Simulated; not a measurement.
# Relaxation around W on the B site in BAs

W on the B site in BAs, a crystal with space group F4̄3m: charge state −1, in a supercell of 54 atoms whose total spin moment was set to 4 μB. The atoms were relaxed with r²SCAN.

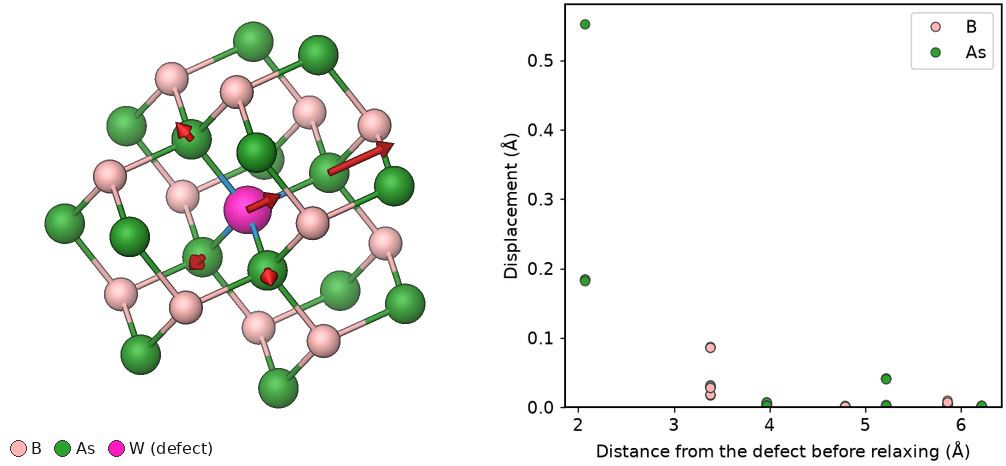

Left: the surroundings of the defect before relaxing, with arrows 3 times as long as the displacements. Right: how far each other atom moves.

The nearest neighbours of the W atom are four As. Their distance from it grows from 2.07 to 2.36 Å on average. W itself leaves the site's centre by 0.29 Å. The largest displacement of another atom is 0.55 Å; beyond 5.1 Å, half the shortest distance between a defect and its periodic image, no atom moves by more than 0.05 Å.

Cost of the run (relaxation of atoms, r2SCAN, spin-polarised, B26As27W, 54 atoms, charge -1, k-mesh 2×2×2, cutoff 500 eV): 26 min of wall time on 4 threads of Arm Neoverse V2, shared host.
